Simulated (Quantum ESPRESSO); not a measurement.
# Projected density-of-states run of OsF3 (part 1 of 3)

System: OsF3 (Pm-3m, 4 atoms in the cell).
Method: Kohn-Sham DFT of a periodic cell, PBE, DFT+U, JTH 2.0 PBE, spin-polarised (Quantum ESPRESSO 7.5).

The structure was built on a prototype by a generator; it need not be a known phase.

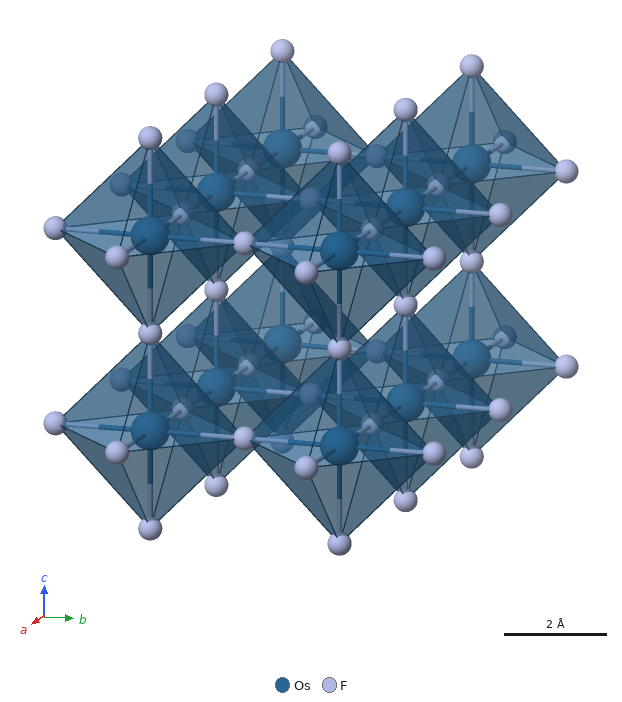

Fig. 1: The structure as given in the input (polyhedral view of the cell of the calculation, repeated 2 × 1 × 1, seen slightly off an axis; polyhedra are completed across the faces of the cell).

Input file:
```
&CONTROL
  calculation = 'scf'
  prefix = 'pwscf'
  outdir = './tmp'
  pseudo_dir = './pseudo'
  tprnfor = .true.
  disk_io = 'low'
/
&SYSTEM
  ibrav = 0
  nat = 4
  ntyp = 2
  ecutwfc = 36
  ecutrho = 216
  nbnd = 25
  occupations = 'smearing'
  smearing = 'gaussian'
  degauss = 0.00367493
  nspin = 2
  starting_magnetization(1) = 0.625
  starting_magnetization(2) = 0
  nosym = .true.
/
&ELECTRONS
  conv_thr = 1d-06
  electron_maxstep = 100
  mixing_beta = 0.3
  mixing_ndim = 12
  startingpot = 'file'
  mixing_fixed_ns = 8
/
ATOMIC_SPECIES
Os   190.2300 Os.GGA_PBE-JTH.UPF
F     18.9984 F.GGA_PBE-JTH.UPF
CELL_PARAMETERS angstrom
   3.9459610200    0.0000000000    0.0000000000
   0.0000000000    3.9459610200    0.0000000000
   0.0000000000    0.0000000000    3.9459610200
ATOMIC_POSITIONS crystal
Os     0.0000000000    0.0000000000    0.0000000000
F      0.5000000000    0.0000000000    0.0000000000
F      0.0000000000    0.0000000000    0.5000000000
F      0.0000000000    0.5000000000    0.0000000000
K_POINTS automatic
2 2 2 0 0 0
HUBBARD {atomic}
U Os-5d 3.0
```

File nscf.in:
```
&CONTROL
  calculation = 'nscf'
  prefix = 'pwscf'
  outdir = './tmp'
  pseudo_dir = './pseudo'
  disk_io = 'low'
/
&SYSTEM
  ibrav = 0
  nat = 4
  ntyp = 2
  ecutwfc = 36
  ecutrho = 216
  nbnd = 25
  occupations = 'tetrahedra_opt'
  nspin = 2
  starting_magnetization(1) = 0.625
  starting_magnetization(2) = 0
  nosym = .true.
/
&ELECTRONS
  conv_thr = 1d-08
  electron_maxstep = 100
  mixing_beta = 0.3
  mixing_ndim = 12
  startingpot = 'file'
  mixing_fixed_ns = 8
/
ATOMIC_SPECIES
Os   190.2300 Os.GGA_PBE-JTH.UPF
F     18.9984 F.GGA_PBE-JTH.UPF
CELL_PARAMETERS angstrom
   3.9459610200    0.0000000000    0.0000000000
   0.0000000000    3.9459610200    0.0000000000
   0.0000000000    0.0000000000    3.9459610200
ATOMIC_POSITIONS crystal
Os     0.0000000000    0.0000000000    0.0000000000
F      0.5000000000    0.0000000000    0.0000000000
F      0.0000000000    0.0000000000    0.5000000000
F      0.0000000000    0.5000000000    0.0000000000
K_POINTS automatic
3 3 3 0 0 0
HUBBARD {atomic}
U Os-5d 3.0
```

File projwfc.in:
```
&PROJWFC
  prefix = 'pwscf'
  outdir = './tmp'
  filpdos = 'p'
  Emin = -10
  Emax = 15
  DeltaE = 0.05
/
```

File start.in:
```
&CONTROL
  calculation = 'scf'
  prefix = 'pwscf'
  outdir = './tmp'
  pseudo_dir = './pseudo'
  disk_io = 'nowf'
/
&SYSTEM
  ibrav = 0
  nat = 4
  ntyp = 2
  ecutwfc = 36
  ecutrho = 216
  nbnd = 25
  occupations = 'smearing'
  smearing = 'gaussian'
  degauss = 0.00367493
  nspin = 2
  starting_magnetization(1) = 0.625
  starting_magnetization(2) = 0
  nosym = .true.
/
&ELECTRONS
  conv_thr = 1d-06
  electron_maxstep = 1
  mixing_beta = 0.3
  mixing_ndim = 12
  scf_must_converge = .false.
/
ATOMIC_SPECIES
Os   190.2300 Os.GGA_PBE-JTH.UPF
F     18.9984 F.GGA_PBE-JTH.UPF
CELL_PARAMETERS angstrom
   3.9459610200    0.0000000000    0.0000000000
   0.0000000000    3.9459610200    0.0000000000
   0.0000000000    0.0000000000    3.9459610200
ATOMIC_POSITIONS crystal
Os     0.0000000000    0.0000000000    0.0000000000
F      0.5000000000    0.0000000000    0.0000000000
F      0.0000000000    0.0000000000    0.5000000000
F      0.0000000000    0.5000000000    0.0000000000
K_POINTS automatic
2 2 2 0 0 0
HUBBARD {atomic}
U Os-5d 3.0
```

Run on 1 thread of AMD EPYC (Zen 5), 16 GiB of memory available, shared host.

Launched with:
```bash
OMP_NUM_THREADS=1 pw.x -in start.in > start.out
cp occup.txt tmp/pwscf.save/occup.txt
OMP_NUM_THREADS=1 pw.x -in pw.in > pw.out
OMP_NUM_THREADS=1 pw.x -in nscf.in > nscf.out
OMP_NUM_THREADS=1 projwfc.x -in projwfc.in > projwfc.out
```

Output:
```
This program is part of the open-source Quantum ESPRESSO suite
     for quantum simulation of materials; please cite
         "P. Giannozzi et al., J. Phys.:Condens. Matter 21 395502 (2009);
         "P. Giannozzi et al., J. Phys.:Condens. Matter 29 465901 (2017);
         "P. Giannozzi et al., J. Chem. Phys. 152 154105 (2020);
          URL
     in publications or presentations arising from this work. More details at

     file Os.GGA_PBE-JTH.UPF: wavefunction(s)  6S 0S 0P 0P 5D 0D renormalized
     file F.GGA_PBE-JTH.UPF: wavefunction(s)  0S 2P 0P renormalized

     G-vector sticks info
     --------------------
     sticks:   dense  smooth     PW     G-vecs:    dense   smooth      PW
     Sum         949     641    193                22143    12053    2103

     Using Slab Decomposition

     bravais-lattice index     =            0
     lattice parameter (alat)  =       7.4568  a.u.
     unit-cell volume          =     414.6245 (a.u.)^3
     number of atoms/cell      =            4
     number of atomic types    =            2
     number of electrons       =        29.00
     number of Kohn-Sham states=           25
     kinetic-energy cutoff     =      36.0000  Ry
     charge density cutoff     =     216.0000  Ry
     scf convergence threshold =      1.0E-06
     mixing beta               =       0.3000
     number of iterations used =           12  plain     mixing
     Exchange-correlation= SLA PW PBX PBC
                           (   1   4   3   4   0   0   0)
     Hubbard projectors: atomic
     Hubbard parameters of DFT+U (Dudarev formulation) in eV:
     U(Os-5d) =  3.0000

     Internal variables: lda_plus_u =T, lda_plus_u_kind = 0

     Internal variables: orbital_resolved =F, hub_pot_fix =F, apply_U = F

     celldm(1)=   7.456786  celldm(2)=   0.000000  celldm(3)=   0.000000
     celldm(4)=   0.000000  celldm(5)=   0.000000  celldm(6)=   0.000000

     crystal axes: (cart. coord. in units of alat)
               a(1) = (   1.000000   0.000000   0.000000 )
               a(2) = (   0.000000   1.000000   0.000000 )
               a(3) = (   0.000000   0.000000   1.000000 )

     reciprocal axes: (cart. coord. in units 2 pi/alat)
               b(1) = (  1.000000  0.000000  0.000000 )
               b(2) = (  0.000000  1.000000  0.000000 )
               b(3) = (  0.000000  0.000000  1.000000 )

     PseudoPot. # 1 for Os read from file:
     Os.GGA_PBE-JTH.UPF
     Pseudo is Projector augmented-wave + core cor, Zval =  8.0
     Generated using ATOMPAW code
     Shape of augmentation charge: SINC**2
     Using radial grid of 1124 points,  6 beta functions with:
                l(1) =   0
                l(2) =   0
                l(3) =   1
                l(4) =   1
                l(5) =   2
                l(6) =   2
     Q(r) pseudized with 0 coefficients

     PseudoPot. # 2 for F  read from file:
     F.GGA_PBE-JTH.UPF
     Pseudo is Projector augmented-wave + core cor, Zval =  7.0
     Generated using ATOMPAW code
     Shape of augmentation charge: SINC**2
     Using radial grid of  953 points,  4 beta functions with:
                l(1) =   0
                l(2) =   0
                l(3) =   1
                l(4) =   1
     Q(r) pseudized with 0 coefficients

     atomic species   valence    mass     pseudopotential
     Os                8.00   190.23000     Os( 1.00)
     F                 7.00    18.99840     F ( 1.00)

     Starting magnetic structure
     atomic species   magnetization
     Os              0.625
     F               0.000

     No symmetry found

   Cartesian axes

     site n.     atom                  positions (alat units)
         1        Os     tau(   1) = (   0.0000000   0.0000000   0.0000000  )
         2        F      tau(   2) = (   0.5000000   0.0000000   0.0000000  )
         3        F      tau(   3) = (   0.0000000   0.0000000   0.5000000  )
         4        F      tau(   4) = (   0.0000000   0.5000000   0.0000000  )

     number of k points=     8  Gaussian smearing, width (Ry)=  0.0037
                       cart. coord. in units 2pi/alat
        k(    1) = (   0.0000000   0.0000000   0.0000000), wk =   0.1250000
        k(    2) = (   0.0000000   0.0000000  -0.5000000), wk =   0.1250000
        k(    3) = (   0.0000000  -0.5000000   0.0000000), wk =   0.1250000
        k(    4) = (   0.0000000  -0.5000000  -0.5000000), wk =   0.1250000
        k(    5) = (  -0.5000000   0.0000000   0.0000000), wk =   0.1250000
        k(    6) = (  -0.5000000   0.0000000  -0.5000000), wk =   0.1250000
        k(    7) = (  -0.5000000  -0.5000000   0.0000000), wk =   0.1250000
        k(    8) = (  -0.5000000  -0.5000000  -0.5000000), wk =   0.1250000

     Dense  grid:    22143 G-vectors     FFT dimensions: (  36,  36,  36)

     Smooth grid:    12053 G-vectors     FFT dimensions: (  30,  30,  30)

     Generating pointlists ...
     new r_m :   0.2063 (alat units)  1.5380 (a.u.) for type    1
     new r_m :   0.2063 (alat units)  1.5380 (a.u.) for type    2

     The initial density is read from file :
     ./tmp/pwscf.save/charge-density

     Number of Hubbard iterations with fixed ns =  8

     STARTING HUBBARD OCCUPATIONS:

     =================== HUBBARD OCCUPATIONS ===================
     ------------------------ ATOM    1 ------------------------
     Tr[ns(  1)] (up, down, total) =   3.00000  2.00000  5.00000
     Atomic magnetic moment for atom   1 =   1.00000
     SPIN  1
     eigenvalues:
       0.000  0.000  1.000  1.000  1.000
     eigenvectors (columns):
       1.000  0.000  0.000  0.000  0.000
       0.000  0.000  0.000  1.000  0.000
       0.000  0.000  1.000  0.000  0.000
       0.000  1.000  0.000  0.000  0.000
       0.000  0.000  0.000  0.000  1.000
     occupation matrix ns (before diag.):
       0.000  0.000  0.000  0.000  0.000
       0.000  1.000  0.000  0.000  0.000
       0.000  0.000  1.000  0.000  0.000
       0.000  0.000  0.000  0.000  0.000
       0.000  0.000  0.000  0.000  1.000
     SPIN  2
     eigenvalues:
       0.000  0.000  0.000  1.000  1.000
     eigenvectors (columns):
       1.000  0.000  0.000  0.000  0.000
       0.000  0.000  0.000  1.000  0.000
       0.000  0.000  0.000  0.000  1.000
       0.000  1.000  0.000  0.000  0.000
       0.000  0.000  1.000  0.000  0.000
     occupation matrix ns (before diag.):
       0.000  0.000  0.000  0.000  0.000
       0.000  1.000  0.000  0.000  0.000
       0.000  0.000  1.000  0.000  0.000
       0.000  0.000  0.000  0.000  0.000
       0.000  0.000  0.000  0.000  0.000

     Number of occupied Hubbard levels =    5.0000

     Atomic wfc used for Hubbard projectors are NOT orthogonalized

     Starting wfcs are   42 randomized atomic wfcs

     Self-consistent Calculation

     iteration #  1     ecut=    36.00 Ry     beta= 0.30
     Davidson diagonalization with overlap
     c_bands:  1 eigenvalues not converged
     ethr =  1.00E-05,  avg # of iterations = 12.1

     =================== HUBBARD OCCUPATIONS ===================
     ------------------------ ATOM    1 ------------------------
     Tr[ns(  1)] (up, down, total) =   4.64596  3.61998  8.26594
     Atomic magnetic moment for atom   1 =   1.02598
     SPIN  1
     eigenvalues:
       0.853  0.855  0.979  0.979  0.980
     eigenvectors (columns):
      -0.890  0.456  0.004  0.010  0.002
       0.001 -0.022  0.366  0.927 -0.074
      -0.003 -0.003 -0.658  0.202 -0.726
       0.456  0.890  0.004  0.018 -0.004
       0.002 -0.001 -0.658  0.314  0.684
     occupation matrix ns (before diag.):
       0.854  0.001 -0.000  0.001  0.000
       0.001  0.979  0.000  0.002  0.000
      -0.000  0.000  0.979  0.000 -0.000
       0.001  0.002  0.000  0.855  0.000
       0.000  0.000 -0.000  0.000  0.979
     SPIN  2
     eigenvalues:
       0.530  0.551  0.757  0.884  0.898
     eigenvectors (columns):
      -0.977  0.206 -0.012  0.005 -0.046
       0.029 -0.083  0.004  0.044 -0.995
      -0.004 -0.006  0.006 -0.999 -0.043
       0.209  0.975  0.002 -0.004 -0.075
       0.012 -0.001 -1.000 -0.005 -0.004
     occupation matrix ns (before diag.):
       0.532  0.016 -0.001  0.006  0.003
       0.016  0.895  0.000  0.026  0.000
      -0.001  0.000  0.884  0.002  0.001
       0.006  0.026  0.002  0.552 -0.000
       0.003  0.000  0.001 -0.000  0.757

     Number of occupied Hubbard levels =    8.2659

     RESET ns to initial values (iter <= mixing_fixed_ns)

     total energy              =    -874.24459498 Ry
     estimated scf accuracy    <       3.99974657 Ry

     total magnetization       =     3.00 Bohr mag/cell
     absolute magnetization    =     3.02 Bohr mag/cell

     iteration #  2     ecut=    36.00 Ry     beta= 0.30
     Davidson diagonalization with overlap
     ethr =  1.00E-02,  avg # of iterations =  2.0

     RESET ns to initial values (iter <= mixing_fixed_ns)

     total energy              =    -875.27896629 Ry
     estimated scf accuracy    <       0.16140557 Ry

     total magnetization       =     1.02 Bohr mag/cell
     absolute magnetization    =     1.13 Bohr mag/cell

     iteration #  3     ecut=    36.00 Ry     beta= 0.30
     Davidson diagonalization with overlap
     ethr =  5.57E-04,  avg # of iterations =  1.6

     RESET ns to initial values (iter <= mixing_fixed_ns)

     total energy              =    -875.30676608 Ry
     estimated scf accuracy    <       0.03916837 Ry

     total magnetization       =     1.08 Bohr mag/cell
     absolute magnetization    =     1.15 Bohr mag/cell

     iteration #  4     ecut=    36.00 Ry     beta= 0.30
     Davidson diagonalization with overlap
     ethr =  1.35E-04,  avg # of iterations =  2.0

     RESET ns to initial values (iter <= mixing_fixed_ns)

     total energy              =    -875.31897423 Ry
     estimated scf accuracy    <       0.00773287 Ry

     total magnetization       =     1.00 Bohr mag/cell
     absolute magnetization    =     1.03 Bohr mag/cell

     iteration #  5     ecut=    36.00 Ry     beta= 0.30
     Davidson diagonalization with overlap
     ethr =  2.67E-05,  avg # of iterations =  1.5

     RESET ns to initial values (iter <= mixing_fixed_ns)

     total energy              =    -875.31803372 Ry
     estimated scf accuracy    <       0.00235349 Ry

     total magnetization       =     1.00 Bohr mag/cell
     absolute magnetization    =     1.02 Bohr mag/cell

     iteration #  6     ecut=    36.00 Ry     beta= 0.30
     Davidson diagonalization with overlap
     ethr =  8.12E-06,  avg # of iterations =  2.0

     RESET ns to initial values (iter <= mixing_fixed_ns)

     total energy              =    -875.31896128 Ry
     estimated scf accuracy    <       0.00033075 Ry

     total magnetization       =     1.00 Bohr mag/cell
     absolute magnetization    =     1.02 Bohr mag/cell

     iteration #  7     ecut=    36.00 Ry     beta= 0.30
     Davidson diagonalization with overlap
     ethr =  1.14E-06,  avg # of iterations =  2.4

     RESET ns to initial values (iter <= mixing_fixed_ns)

     total energy              =    -875.31895029 Ry
     estimated scf accuracy    <       0.00016749 Ry

     total magnetization       =     1.00 Bohr mag/cell
     absolute magnetization    =     1.01 Bohr mag/cell

     iteration #  8     ecut=    36.00 Ry     beta= 0.30
     Davidson diagonalization with overlap
     ethr =  5.78E-07,  avg # of iterations =  2.0

     RESET ns to initial values (iter <= mixing_fixed_ns)

     total energy              =    -875.31900295 Ry
     estimated scf accuracy    <       0.00002500 Ry

     total magnetization       =     1.00 Bohr mag/cell
     absolute magnetization    =     1.01 Bohr mag/cell

     iteration #  9     ecut=    36.00 Ry     beta= 0.30
     Davidson diagonalization with overlap
     ethr =  8.62E-08,  avg # of iterations =  1.8

     total energy              =    -875.31900831 Ry
     estimated scf accuracy    <       0.09330692 Ry

     total magnetization       =     1.00 Bohr mag/cell
     absolute magnetization    =     1.01 Bohr mag/cell

     iteration # 10     ecut=    36.00 Ry     beta= 0.30
     Davidson diagonalization with overlap
     ethr =  8.62E-08,  avg # of iterations =  1.0

     total energy              =    -875.31900098 Ry
     estimated scf accuracy    <       0.09330620 Ry
```

The Quantum ESPRESSO run behind this (4 atoms in its input) needed 47 s on one thread of AMD EPYC 9R45 (Zen 5). The machine was shared, so the time is rough.
